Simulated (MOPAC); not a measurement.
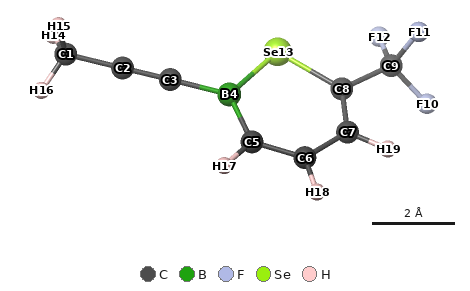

*The structure as given in the input (ball-and-stick view, seen at a tilt; atoms are numbered from 1 in the order of the input).*

Geometry relaxation of C8H6BF3Se (part 1 of 2)

The run: geometry relaxation of C8H6BF3Se, SMILES CC#CB1C=CC=C(C(F)(F)F)[Se]1. Method and program: PM6-DH2, closed shell, dispersion DH2, in an applied electric field, COSMO solvent acetonitrile (MOPAC 23.2.5).

The run did not end well. The geometry comes from this level: GFN2-xTB.

### The program's output
```
MOPAC v23.2.5
PM6-DH2 CALCULATION RESULTS

 *  PM6-DH2    - CORRECT DISPERSION AND HYDROGEN BOND TERMS USING PM6-DH2
 *  FIELD      - AN EXTERNAL ELECTRIC FIELD IS TO BE USED
 *  EPS=35.7   - USE COSMO IMPLICIT SOLVATION MODEL
 *  BFGS       - USE THE BFGS GEOMETRY OPTIMIZER
 *  THREADS=1  - MULTI-THREADING NOT USED
 *  CYCLES=    - DO A MAXIMUM OF 200 STEPS
 *  GNORM      - EXIT WHEN GRADIENT NORM DROPS BELOW 0.100
 *  AUX        - OUTPUT AUXILIARY INFORMATION
PM6-DH2 CYCLES=200 EPS=35.7 FIELD=(0,0,0.1) BFGS GNORM=0.1 AUX(PRECISION=6) T=10M THREADS=1

 CC#CB1C=CC=C(C(F)(F)F)[Se]1
   ATOM   CHEMICAL          X               Y               Z
  NUMBER   SYMBOL      (ANGSTROMS)     (ANGSTROMS)     (ANGSTROMS)

     1       C         -4.69137000  *   0.53998000  *   0.00739000  *
     2       C         -3.26567000  *   0.31817000  *  -0.00536000  *
     3       C         -2.07141000  *   0.13240000  *  -0.01140000  *
     4       B         -0.59208000  *  -0.12097000  *  -0.01638000  *
     5       C         -0.00907000  *  -1.52779000  *  -0.00713000  *
     6       C          1.31626000  *  -1.83367000  *  -0.00308000  *
     7       C          2.37123000  *  -0.88439000  *  -0.00960000  *
     8       C          2.21559000  *   0.46392000  *  -0.03127000  *
     9       C          3.43320000  *   1.33432000  *   0.00098000  *
    10       F          4.45310000  *   0.84000000  *  -0.71843000  *
    11       F          3.90839000  *   1.49731000  *   1.25197000  *
    12       F          3.19408000  *   2.56754000  *  -0.47033000  *
    13      Se          0.60005000  *   1.39294000  *  -0.03310000  *
    14       H         -4.93080000  *   1.47785000  *  -0.49363000  *
    15       H         -5.04417000  *   0.59164000  *   1.03761000  *
    16       H         -5.20418000  *  -0.27770000  *  -0.49921000  *
    17       H         -0.69239000  *  -2.36909000  *  -0.00092000  *
    18       H          1.62654000  *  -2.87123000  *   0.00693000  *
    19       H          3.38272000  *  -1.27123000  *  -0.00504000  *

          CARTESIAN COORDINATES

    NO.       ATOM           X           Y           Z

     1         C         -4.6914      0.5400      0.0074
     2         C         -3.2657      0.3182     -0.0054
     3         C         -2.0714      0.1324     -0.0114
     4         B         -0.5921     -0.1210     -0.0164
     5         C         -0.0091     -1.5278     -0.0071
     6         C          1.3163     -1.8337     -0.0031
     7         C          2.3712     -0.8844     -0.0096
     8         C          2.2156      0.4639     -0.0313
     9         C          3.4332      1.3343      0.0010
    10         F          4.4531      0.8400     -0.7184
    11         F          3.9084      1.4973      1.2520
    12         F          3.1941      2.5675     -0.4703
    13        Se          0.6001      1.3929     -0.0331
    14         H         -4.9308      1.4779     -0.4936
    15         H         -5.0442      0.5916      1.0376
    16         H         -5.2042     -0.2777     -0.4992
    17         H         -0.6924     -2.3691     -0.0009
    18         H          1.6265     -2.8712      0.0069
    19         H          3.3827     -1.2712     -0.0050

           Empirical Formula: C8 H6 B F3 Se  =    19 atoms

      MOLECULAR POINT GROUP   :   C1

      RHF CALCULATION, NO. OF DOUBLY OCCUPIED LEVELS = 34

          Geometry optimization using BFGS

          THE ELECTRIC FIELD IS   0.00000   0.00000   0.10000 VOLTS/ANGSTROM

          *********************************************
          *                                           *
          *                 WARNING                   *
          *                                           *
          *********************************************

          Dispersion parameters missing for Selenium

          *********************************************
          *                                           *
          *              END OF WARNING               *
          *                                           *
          *********************************************

 CYCLE:     1 TIME:   0.047 TIME LEFT: 10.00M  GRAD.:   299.360 HEAT:  25.23218
 CYCLE:     2 TIME:   0.023 TIME LEFT: 10.00M  GRAD.:   312.817 HEAT:  14.30462
 CYCLE:     3 TIME:   0.031 TIME LEFT: 10.00M  GRAD.:   519.521 HEAT:  5.224899
 CYCLE:     4 TIME:   0.023 TIME LEFT: 10.00M  GRAD.:   287.604 HEAT: -6.809121
 CYCLE:     5 TIME:   0.023 TIME LEFT: 10.00M  GRAD.:   195.316 HEAT: -15.02367
 CYCLE:     6 TIME:   0.031 TIME LEFT: 10.00M  GRAD.:   192.378 HEAT: -20.86257
 CYCLE:     7 TIME:   0.023 TIME LEFT: 10.00M  GRAD.:   137.467 HEAT: -27.80729
 CYCLE:     8 TIME:   0.023 TIME LEFT: 10.00M  GRAD.:   176.590 HEAT: -29.50409
 CYCLE:     9 TIME:   0.023 TIME LEFT: 10.00M  GRAD.:    64.398 HEAT: -35.58758
 CYCLE:    10 TIME:   0.023 TIME LEFT:  9.99M  GRAD.:    63.024 HEAT: -36.75589
 CYCLE:    11 TIME:   0.039 TIME LEFT:  9.99M  GRAD.:    52.933 HEAT: -40.01061
 CYCLE:    12 TIME:   0.031 TIME LEFT:  9.99M  GRAD.:    70.104 HEAT: -43.24293
 CYCLE:    13 TIME:   0.031 TIME LEFT:  9.99M  GRAD.:    34.413 HEAT: -46.06849
 CYCLE:    14 TIME:   0.023 TIME LEFT:  9.99M  GRAD.:    47.495 HEAT: -46.43861
 CYCLE:    15 TIME:   0.023 TIME LEFT:  9.99M  GRAD.:    39.168 HEAT: -47.38184
 CYCLE:    16 TIME:   0.023 TIME LEFT:  9.99M  GRAD.:    86.426 HEAT: -48.13637
 CYCLE:    17 TIME:   0.023 TIME LEFT:  9.99M  GRAD.:    32.468 HEAT: -48.86985
 CYCLE:    18 TIME:   0.031 TIME LEFT:  9.99M  GRAD.:    40.382 HEAT: -49.77252
 CYCLE:    19 TIME:   0.039 TIME LEFT:  9.99M  GRAD.:    23.970 HEAT: -49.77680

                    NO POINT LOWER IN ENERGY THAN THE STARTING POINT
                    COULD BE FOUND IN THE LINE MINIMIZATION
 CYCLE:    20 TIME:   0.078 TIME LEFT:  9.99M  GRAD.:    24.037 HEAT: -49.77680
 CYCLE:    21 TIME:   0.047 TIME LEFT:  9.99M  GRAD.:    12.847 HEAT: -49.92382
 CYCLE:    22 TIME:   0.039 TIME LEFT:  9.99M  GRAD.:    15.216 HEAT: -50.00829
 CYCLE:    23 TIME:   0.031 TIME LEFT:  9.99M  GRAD.:    14.468 HEAT: -50.14061
 CYCLE:    24 TIME:   0.039 TIME LEFT:  9.99M  GRAD.:    12.687 HEAT: -50.17840
 CYCLE:    25 TIME:   0.023 TIME LEFT:  9.99M  GRAD.:    15.455 HEAT: -50.23069
 CYCLE:    26 TIME:   0.023 TIME LEFT:  9.99M  GRAD.:    15.164 HEAT: -50.33646
 CYCLE:    27 TIME:   0.023 TIME LEFT:  9.99M  GRAD.:    19.228 HEAT: -50.38221
 CYCLE:    28 TIME:   0.023 TIME LEFT:  9.98M  GRAD.:    16.742 HEAT: -50.57594
 CYCLE:    29 TIME:   0.016 TIME LEFT:  9.98M  GRAD.:    20.349 HEAT: -50.74718
 CYCLE:    30 TIME:   0.031 TIME LEFT:  9.98M  GRAD.:    27.655 HEAT: -50.92299
 CYCLE:    31 TIME:   0.023 TIME LEFT:  9.98M  GRAD.:    22.868 HEAT: -51.06457
 CYCLE:    32 TIME:   0.023 TIME LEFT:  9.98M  GRAD.:    22.306 HEAT: -51.16184
 CYCLE:    33 TIME:   0.031 TIME LEFT:  9.98M  GRAD.:    17.836 HEAT: -51.29056
 CYCLE:    34 TIME:   0.023 TIME LEFT:  9.98M  GRAD.:    17.409 HEAT: -51.41821
 CYCLE:    35 TIME:   0.023 TIME LEFT:  9.98M  GRAD.:    12.328 HEAT: -51.48331
 CYCLE:    36 TIME:   0.023 TIME LEFT:  9.98M  GRAD.:    10.711 HEAT: -51.52205
 CYCLE:    37 TIME:   0.023 TIME LEFT:  9.98M  GRAD.:    11.203 HEAT: -51.62813
 CYCLE:    38 TIME:   0.047 TIME LEFT:  9.98M  GRAD.:    13.522 HEAT: -51.83031
 CYCLE:    39 TIME:   0.023 TIME LEFT:  9.98M  GRAD.:    13.617 HEAT: -51.89816
 CYCLE:    40 TIME:   0.023 TIME LEFT:  9.98M  GRAD.:    12.671 HEAT: -51.98493
 CYCLE:    41 TIME:   0.023 TIME LEFT:  9.98M  GRAD.:    11.561 HEAT: -52.15933
 CYCLE:    42 TIME:   0.039 TIME LEFT:  9.98M  GRAD.:    11.481 HEAT: -52.35926
 CYCLE:    43 TIME:   0.016 TIME LEFT:  9.98M  GRAD.:     7.622 HEAT: -52.49593
 CYCLE:    44 TIME:   0.039 TIME LEFT:  9.98M  GRAD.:     9.495 HEAT: -52.62076
 CYCLE:    45 TIME:   0.031 TIME LEFT:  9.98M  GRAD.:    12.747 HEAT: -52.77719
 CYCLE:    46 TIME:   0.039 TIME LEFT:  9.98M  GRAD.:    19.961 HEAT: -52.90416
 CYCLE:    47 TIME:   0.039 TIME LEFT:  9.98M  GRAD.:    11.072 HEAT: -52.91389
 CYCLE:    48 TIME:   0.031 TIME LEFT:  9.98M  GRAD.:     6.249 HEAT: -52.94174
 CYCLE:    49 TIME:   0.023 TIME LEFT:  9.97M  GRAD.:     6.574 HEAT: -53.00735
 CYCLE:    50 TIME:   0.023 TIME LEFT:  9.97M  GRAD.:     7.330 HEAT: -53.06218
 CYCLE:    51 TIME:   0.031 TIME LEFT:  9.97M  GRAD.:    12.057 HEAT: -53.26993
 CYCLE:    52 TIME:   0.023 TIME LEFT:  9.97M  GRAD.:     6.788 HEAT: -53.32845
 CYCLE:    53 TIME:   0.023 TIME LEFT:  9.97M  GRAD.:     6.290 HEAT: -53.33833
 CYCLE:    54 TIME:   0.023 TIME LEFT:  9.97M  GRAD.:     6.508 HEAT: -53.36029
 CYCLE:    55 TIME:   0.062 TIME LEFT:  9.97M  GRAD.:     6.554 HEAT: -53.36277
 CYCLE:    56 TIME:   0.094 TIME LEFT:  9.97M  GRAD.:     6.487 HEAT: -53.37080
 CYCLE:    57 TIME:   0.070 TIME LEFT:  9.97M  GRAD.:     8.982 HEAT: -53.37111
 CYCLE:    58 TIME:   0.023 TIME LEFT:  9.97M  GRAD.:    10.506 HEAT: -53.37874
 CYCLE:    59 TIME:   0.023 TIME LEFT:  9.97M  GRAD.:     8.770 HEAT: -53.38135
 CYCLE:    60 TIME:   0.023 TIME LEFT:  9.97M  GRAD.:     7.393 HEAT: -53.41285
 CYCLE:    61 TIME:   0.031 TIME LEFT:  9.97M  GRAD.:     7.419 HEAT: -53.41301
 CYCLE:    62 TIME:   0.039 TIME LEFT:  9.97M  GRAD.:     7.439 HEAT: -53.41304
 CYCLE:    63 TIME:   0.016 TIME LEFT:  9.97M  GRAD.:     8.941 HEAT: -53.41698
 CYCLE:    64 TIME:   0.062 TIME LEFT:  9.97M  GRAD.:     8.895 HEAT: -53.41699
 CYCLE:    65 TIME:   0.031 TIME LEFT:  9.96M  GRAD.:     8.744 HEAT: -53.41738
 CYCLE:    66 TIME:   0.055 TIME LEFT:  9.96M  GRAD.:     8.833 HEAT: -53.41745
 CYCLE:    67 TIME:   0.047 TIME LEFT:  9.96M  GRAD.:     8.863 HEAT: -53.41753
 CYCLE:    68 TIME:   0.047 TIME LEFT:  9.96M  GRAD.:     8.872 HEAT: -53.41756
 CYCLE:    69 TIME:   0.039 TIME LEFT:  9.96M  GRAD.:     8.882 HEAT: -53.41762
 CYCLE:    70 TIME:   0.047 TIME LEFT:  9.96M  GRAD.:     8.886 HEAT: -53.41766
 CYCLE:    71 TIME:   0.047 TIME LEFT:  9.96M  GRAD.:     8.890 HEAT: -53.41774
 CYCLE:    72 TIME:   0.047 TIME LEFT:  9.96M  GRAD.:     8.889 HEAT: -53.41777
 CYCLE:    73 TIME:   0.062 TIME LEFT:  9.96M  GRAD.:     8.890 HEAT: -53.41777
 CYCLE:    74 TIME:   0.047 TIME LEFT:  9.96M  GRAD.:     8.883 HEAT: -53.41779
 CYCLE:    75 TIME:   0.031 TIME LEFT:  9.96M  GRAD.:     8.884 HEAT: -53.41779
 CYCLE:    76 TIME:   0.039 TIME LEFT:  9.96M  GRAD.:     8.884 HEAT: -53.41779
 CYCLE:    77 TIME:   0.031 TIME LEFT:  9.96M  GRAD.:     8.884 HEAT: -53.41779
 CYCLE:    78 TIME:   0.039 TIME LEFT:  9.96M  GRAD.:     8.882 HEAT: -53.41780
 CYCLE:    79 TIME:   0.031 TIME LEFT:  9.95M  GRAD.:     8.880 HEAT: -53.41781

                    NO POINT LOWER IN ENERGY THAN THE STARTING POINT
                    COULD BE FOUND IN THE LINE MINIMIZATION
 CYCLE:    80 TIME:   0.055 TIME LEFT:  9.95M  GRAD.:     8.919 HEAT: -53.41781
 CYCLE:    81 TIME:   0.039 TIME LEFT:  9.95M  GRAD.:     8.617 HEAT: -53.42278
 CYCLE:    82 TIME:   0.031 TIME LEFT:  9.95M  GRAD.:     8.598 HEAT: -53.42415
 CYCLE:    83 TIME:   0.070 TIME LEFT:  9.95M  GRAD.:     8.582 HEAT: -53.42499
 CYCLE:    84 TIME:   0.070 TIME LEFT:  9.95M  GRAD.:    12.090 HEAT: -53.42773
 CYCLE:    85 TIME:   0.023 TIME LEFT:  9.95M  GRAD.:    10.736 HEAT: -53.44360
 CYCLE:    86 TIME:   0.023 TIME LEFT:  9.95M  GRAD.:    12.844 HEAT: -53.51673
 CYCLE:    87 TIME:   0.023 TIME LEFT:  9.95M  GRAD.:    12.455 HEAT: -53.61496
 CYCLE:    88 TIME:   0.023 TIME LEFT:  9.95M  GRAD.:    13.666 HEAT: -53.62873
 CYCLE:    89 TIME:   0.023 TIME LEFT:  9.95M  GRAD.:    17.245 HEAT: -53.70145
 CYCLE:    90 TIME:   0.031 TIME LEFT:  9.95M  GRAD.:    26.028 HEAT: -54.02652
 CYCLE:    91 TIME:   0.031 TIME LEFT:  9.95M  GRAD.:    29.958 HEAT: -54.42833
 CYCLE:    92 TIME:   0.031 TIME LEFT:  9.95M  GRAD.:    61.933 HEAT: -54.85129
 CYCLE:    93 TIME:   0.055 TIME LEFT:  9.95M  GRAD.:    30.450 HEAT: -55.01212
 CYCLE:    94 TIME:   0.023 TIME LEFT:  9.95M  GRAD.:    23.256 HEAT: -55.07261
 CYCLE:    95 TIME:   0.023 TIME LEFT:  9.95M  GRAD.:    19.093 HEAT: -55.08981
 CYCLE:    96 TIME:   0.031 TIME LEFT:  9.94M  GRAD.:    19.875 HEAT: -55.15440
 CYCLE:    97 TIME:   0.062 TIME LEFT:  9.94M  GRAD.:    19.479 HEAT: -55.16157
 CYCLE:    98 TIME:   0.031 TIME LEFT:  9.94M  GRAD.:    18.978 HEAT: -55.16565
 CYCLE:    99 TIME:   0.078 TIME LEFT:  9.94M  GRAD.:    18.991 HEAT: -55.16569
 CYCLE:   100 TIME:   0.070 TIME LEFT:  9.94M  GRAD.:    18.995 HEAT: -55.16572

                    NO POINT LOWER IN ENERGY THAN THE STARTING POINT
                    COULD BE FOUND IN THE LINE MINIMIZATION
 CYCLE:   101 TIME:   0.102 TIME LEFT:  9.94M  GRAD.:    18.990 HEAT: -55.16572
 CYCLE:   102 TIME:   0.039 TIME LEFT:  9.94M  GRAD.:    15.503 HEAT: -55.35342
 CYCLE:   103 TIME:   0.023 TIME LEFT:  9.94M  GRAD.:     8.111 HEAT: -55.57052
 CYCLE:   104 TIME:   0.023 TIME LEFT:  9.94M  GRAD.:    15.961 HEAT: -55.63416
 CYCLE:   105 TIME:   0.023 TIME LEFT:  9.94M  GRAD.:    20.521 HEAT: -55.90947
 CYCLE:   106 TIME:   0.023 TIME LEFT:  9.94M  GRAD.:    22.990 HEAT: -56.06590
 CYCLE:   107 TIME:   0.039 TIME LEFT:  9.94M  GRAD.:    29.963 HEAT: -56.60034
 CYCLE:   108 TIME:   0.023 TIME LEFT:  9.94M  GRAD.:    29.189 HEAT: -57.13081
 CYCLE:   109 TIME:   0.023 TIME LEFT:  9.94M  GRAD.:    30.644 HEAT: -57.82135
 CYCLE:   110 TIME:   0.031 TIME LEFT:  9.93M  GRAD.:    28.253 HEAT: -58.69635
 CYCLE:   111 TIME:   0.039 TIME LEFT:  9.93M  GRAD.:    41.047 HEAT: -59.80103
 CYCLE:   112 TIME:   0.023 TIME LEFT:  9.93M  GRAD.:    47.463 HEAT: -60.53140
 CYCLE:   113 TIME:   0.039 TIME LEFT:  9.93M  GRAD.:    48.741 HEAT: -61.05918
 CYCLE:   114 TIME:   0.023 TIME LEFT:  9.93M  GRAD.:    29.809 HEAT: -61.95438
 CYCLE:   115 TIME:   0.039 TIME LEFT:  9.93M  GRAD.:    49.602 HEAT: -62.94067
 CYCLE:   116 TIME:   0.039 TIME LEFT:  9.93M  GRAD.:    23.077 HEAT: -62.96253
 CYCLE:   117 TIME:   0.039 TIME LEFT:  9.93M  GRAD.:    28.606 HEAT: -63.24228
 CYCLE:   118 TIME:   0.023 TIME LEFT:  9.93M  GRAD.:    31.623 HEAT: -63.31546
 CYCLE:   119 TIME:   0.023 TIME LEFT:  9.93M  GRAD.:    17.600 HEAT: -63.76426
 CYCLE:   120 TIME:   0.016 TIME LEFT:  9.93M  GRAD.:    13.337 HEAT: -64.09885
 CYCLE:   121 TIME:   0.039 TIME LEFT:  9.93M  GRAD.:    24.660 HEAT: -64.42488
 CYCLE:   122 TIME:   0.078 TIME LEFT:  9.93M  GRAD.:    14.327 HEAT: -64.43484
 CYCLE:   123 TIME:   0.031 TIME LEFT:  9.93M  GRAD.:    23.403 HEAT: -64.60882
 CYCLE:   124 TIME:   0.023 TIME LEFT:  9.93M  GRAD.:    13.966 HEAT: -64.66671
 CYCLE:   125 TIME:   0.023 TIME LEFT:  9.93M  GRAD.:     9.099 HEAT: -64.72807
 CYCLE:   126 TIME:   0.031 TIME LEFT:  9.93M  GRAD.:     9.135 HEAT: -64.80040
 CYCLE:   127 TIME:   0.078 TIME LEFT:  9.92M  GRAD.:    14.888 HEAT: -64.80734
 CYCLE:   128 TIME:   0.031 TIME LEFT:  9.92M  GRAD.:    15.026 HEAT: -64.83337
 CYCLE:   129 TIME:   0.039 TIME LEFT:  9.92M  GRAD.:    12.632 HEAT: -65.03820
 CYCLE:   130 TIME:   0.102 TIME LEFT:  9.92M  GRAD.:    12.721 HEAT: -65.03954
 CYCLE:   131 TIME:   0.078 TIME LEFT:  9.92M  GRAD.:    12.632 HEAT: -65.04279
 CYCLE:   132 TIME:   0.086 TIME LEFT:  9.92M  GRAD.:    12.323 HEAT: -65.05128

                    NO POINT LOWER IN ENERGY THAN THE STARTING POINT
                    COULD BE FOUND IN THE LINE MINIMIZATION
 CYCLE:   133 TIME:   0.117 TIME LEFT:  9.92M  GRAD.:    12.306 HEAT: -65.05128
 CYCLE:   134 TIME:   0.047 TIME LEFT:  9.92M  GRAD.:    13.188 HEAT: -65.10846
 CYCLE:   135 TIME:   0.039 TIME LEFT:  9.92M  GRAD.:     9.976 HEAT: -65.16791
 CYCLE:   136 TIME:   0.031 TIME LEFT:  9.92M  GRAD.:    10.345 HEAT: -65.23654
 CYCLE:   137 TIME:   0.086 TIME LEFT:  9.91M  GRAD.:     9.906 HEAT: -65.25101
 CYCLE:   138 TIME:   0.086 TIME LEFT:  9.91M  GRAD.:     9.937 HEAT: -65.27407

                    NO POINT LOWER IN ENERGY THAN THE STARTING POINT
                    COULD BE FOUND IN THE LINE MINIMIZATION
 CYCLE:   139 TIME:   0.117 TIME LEFT:  9.91M  GRAD.:    33.316 HEAT: -65.27407
 CYCLE:   140 TIME:   0.047 TIME LEFT:  9.91M  GRAD.:    11.616 HEAT: -65.30218
 CYCLE:   141 TIME:   0.109 TIME LEFT:  9.91M  GRAD.:    11.534 HEAT: -65.30315
 CYCLE:   142 TIME:   0.078 TIME LEFT:  9.91M  GRAD.:    10.481 HEAT: -65.31219

                    NO POINT LOWER IN ENERGY THAN THE STARTING POINT
                    COULD BE FOUND IN THE LINE MINIMIZATION
 CYCLE:   143 TIME:   0.148 TIME LEFT:  9.90M  GRAD.:    15.592 HEAT: -65.31219

                    NO POINT LOWER IN ENERGY THAN THE STARTING POINT
                    COULD BE FOUND IN THE LINE MINIMIZATION

                    SINCE COS WAS JUST RESET,THE SEARCH IS BEING ENDED

 -------------------------------------------------------------------------------
 PM6-DH2 CYCLES=200 EPS=35.7 FIELD=(0,0,0.1) BFGS GNORM=0.1 AUX(PRECISION=6) T=10M THREADS=1

 CC#CB1C=CC=C(C(F)(F)F)[Se]1

     THE LINE MINIMIZATION FAILED TWICE IN A ROW.   TAKE CARE!
     SCF FIELD WAS ACHIEVED

                              PM6-DH2 CALCULATION

          FINAL HEAT OF FORMATION =        -65.31220 KCAL/MOL =    -273.26623 KJ/MOL
          VAN DER WAALS AREA      =        235.43 SQUARE ANGSTROMS

          DIELECTRIC ENERGY       =         -2.27694 EV
          COSMO AREA              =        235.43 SQUARE ANGSTROMS
          COSMO VOLUME            =        237.55 CUBIC ANGSTROMS

          GRADIENT NORM           =         10.46136          =       2.40000 PER ATOM
          IONIZATION POTENTIAL    =          8.616428 EV
          HOMO LUMO ENERGIES (EV) =         -8.616 -1.156
          NO. OF FILLED LEVELS    =         34
          MOLECULAR WEIGHT        =        248.9006         POINT GROUP:  C1

          MOLECULAR DIMENSIONS (Angstroms)

            Atom       Atom       Distance
            H    16    F    11    10.29896
            H    18    H    14     5.44421
            H    19   Se    13     3.30448

          SCF CALCULATIONS        =        352

          WALL-CLOCK TIME         =      5.906 SECONDS
          COMPUTATION TIME        =      5.875 SECONDS

       FINAL  POINT  AND  DERIVATIVES
```
